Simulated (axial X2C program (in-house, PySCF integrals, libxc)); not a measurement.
# TcS⁻: relativistic diatomic calculation

TcS⁻, single determinant with Ω = 2. Computed at this level: PBE0, two-component X2C with atomic mean-field Coulomb and Gaunt terms, Tc dyall-acv3z, S dyall-av3z (cores contracted) (axial X2C program (in-house, PySCF integrals, libxc)).

### Output
```
two-component X2C + atomic mean field  PBE0
basis functions 221  fitting functions 1041  grid points 5079
iter        total energy     max residual
   1      -4681.076209198     4.54e+00
   2      -4682.510762485     1.33e-02
   3      -4682.494371448     2.60e-02
   4      -4682.518392736     2.64e-03
   5      -4682.518333519     2.99e-03
   6      -4682.518690243     3.74e-04
   7      -4682.518694855     1.20e-04
   8      -4682.518696687     8.44e-05
   9      -4682.518698730     4.18e-05
  10      -4682.518700405     2.31e-05
  11      -4682.518700985     1.19e-05
  12      -4682.518701066     1.86e-06
  13      -4682.518701068     7.10e-07
converged
one-electron -6804.21554593  Coulomb 2109.80737493  exact exchange -38.14778703  xc functional -117.01776201  nuclear repulsion 169.17933137  atomic mean-field constant -2.12431239
```

### The points of the curve

```
R (Å)   E (hartree)  dipole (D; origin at the first atom, positive when the second is positive)  highest filled (eV)  lowest empty (eV)
2.023  −4682.512283                                                                       −4.38                 0.24               1.78
2.087  −4682.517422                                                                       −4.74                 0.19               1.77
2.152  −4682.518701                                                                       −5.12                 0.13               1.77
2.227  −4682.516581                                                                       −5.57                 0.06               1.76
2.303  −4682.511698                                                                       −6.06                −0.02               1.65
```

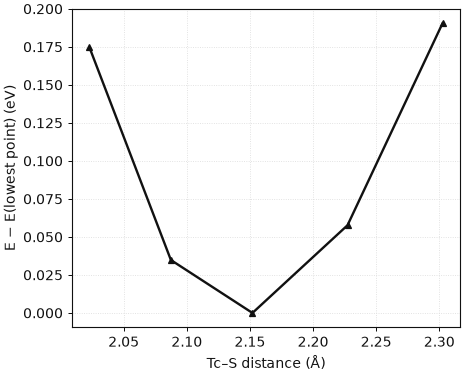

*Energy at 5 bond lengths, for one set of occupations held fixed; the line joins the points.*

A polynomial of degree 3 through 5 points gives rₑ = 2.145 Å, ωₑ = 467.3 cm⁻¹ and Bₑ = 0.1516 cm⁻¹. The minimum lies 3.65 eV below Tc + S⁻, each computed as one determinant at the same level.

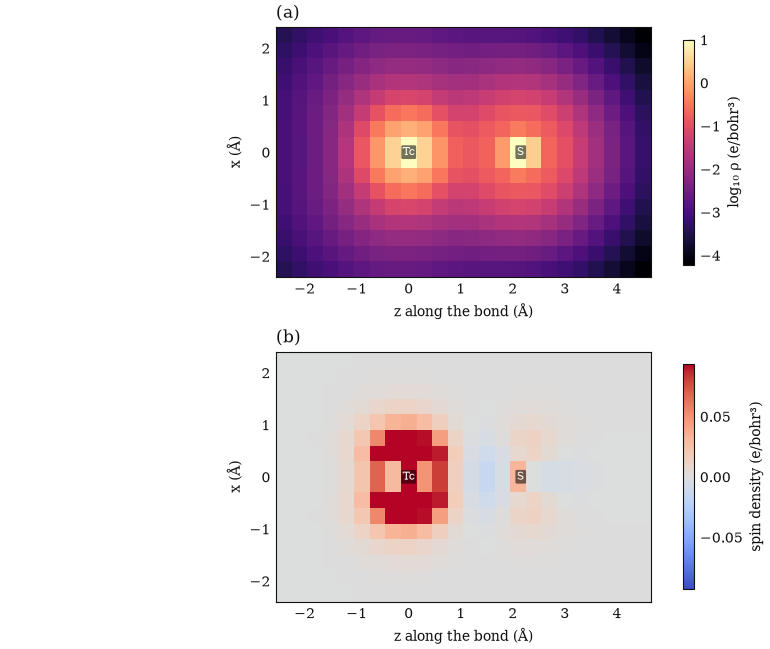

*(a) electron density on a logarithmic scale; (b) spin density, in a plane that holds the axis, at 2.15 Å, on points 0.3 Å apart (one half computed, the other mirrored); the structure near the nuclei is finer than these points.*

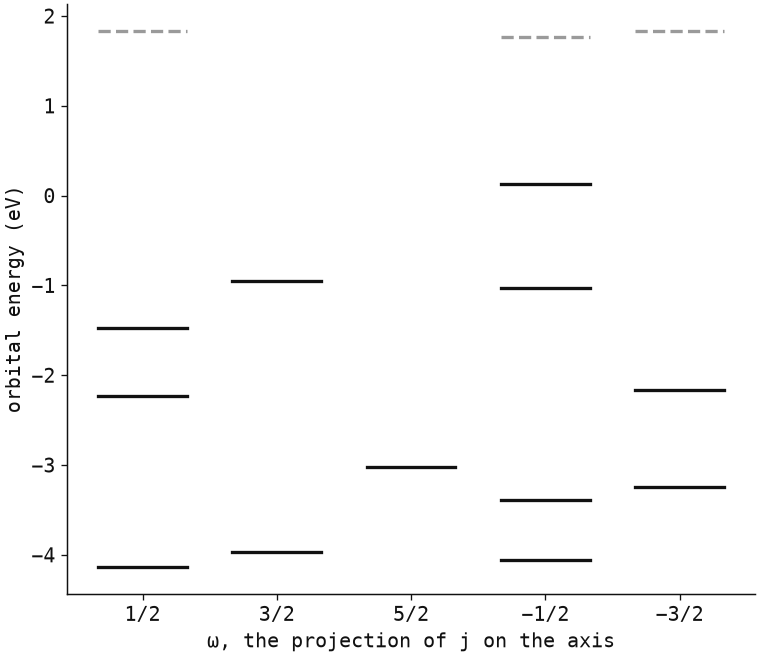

*Orbital energies near the frontier at 2.15 Å, filled (solid) and empty (dashed).*

The highest filled spinor (−1/2; 58 % Tc s, 18 % Tc d) lies at 0.13 eV, the lowest empty one (−1/2; 87 % Tc p, 8 % Tc s) at 1.77 eV. A filled level above zero is held only by the finite basis .

### The input
```
{"zs": [43, 16], "q": -1, "bas": ["dyall-acv3z", "dyall-av3z"], "levels": ["PBE0", "HF", "LDA"], "cc": true, "r0": 2.14, "thr": -2.0, "nmax": 90, "npts": 10, "nst": 2, "ntry": 6}
```

The line is the task of a batch: nuclear charges, charge, bases, the levels to run, a first guess of the distance and further settings. This report covers PBE0 with spin-orbit coupling. The log is that of the reference distance 2.152 Å.

Launched within a batch (the task file carries these settings):
```bash
python <driver script> task.json out
```

### Summary

- outcome: converged; a filled level lies above zero
- bond length rₑ: 2.145 Å
- ωₑ: 467.3 cm⁻¹
- energy at the minimum: −4682.51872 hartree
- depth below the fragments: 3.65 eV
- hardware: 1 thread of Arm Neoverse V2, 24 GiB of memory available, shared host
- wall time: 6 s

### Notes

The highest filled level (PBE0, up to 0.24 eV) lies above zero. That is common for anions, where the functional's self-interaction leaves the outer electrons unbound; only the finite basis holds them, so such levels depend on it. Limits: 5 of the 10 points asked for were kept.
